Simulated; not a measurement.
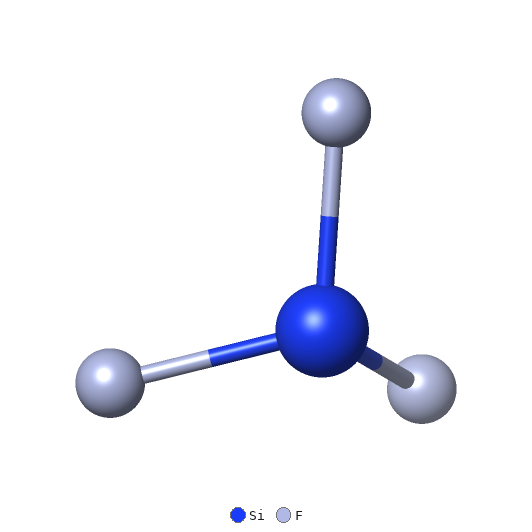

State: neutral, doublet. Computed geometry: PBE0-D4/def2-TZVP optimisation. Level of theory: UHF-CCSD(T), frozen core/def2-TZVPP.

Question: Estimate the T1 diagnostic.

Answer: 0.014.

Question: Give the ⟨S²⟩ of the determinant at this level.

Answer: 0.752.

The CCSD(T)/def2-TZVPP run behind this (4 atoms in its input) took 36 s of wall time on 4 threads of AMD EPYC 7R13. The host was shared, and the program was a development build.
